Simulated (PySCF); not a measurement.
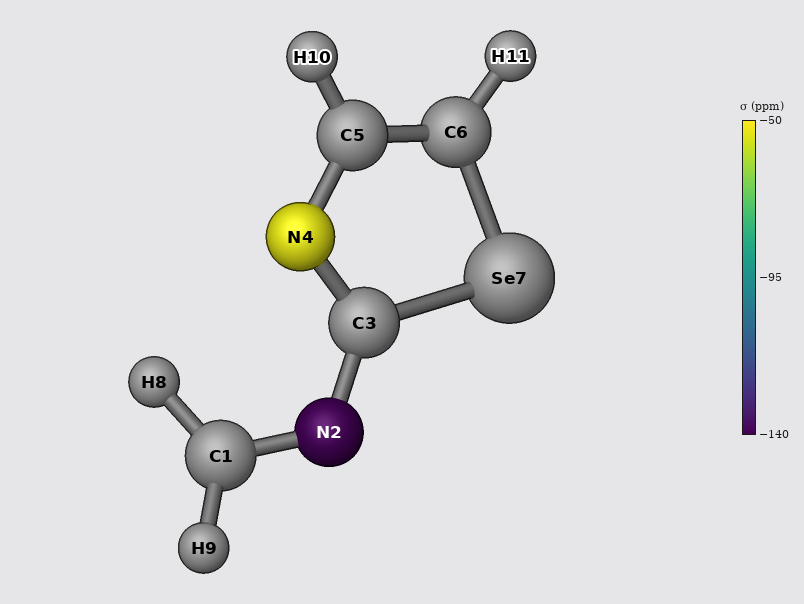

Atoms are coloured by their isotropic NMR shieldings (N only, the others grey). Geometry: a distorted geometry made from a computed GFN2-xTB structure, not a minimum. Properties computed with GIAO PBE0/pcSseg-1 NMR shielding, non-relativistic, gas phase (PySCF 2.14.0).

List the isotropic NMR shieldings of the N atoms.

| atom | σ (ppm) |
| --- | --- |
| N2 | −139.0 |
| N4 | −53.7 |

Run time: the PBE0/pcSseg-1 NMR shielding run behind this (11 atoms in its input) took 20 s of wall time on one thread (processor not recorded).
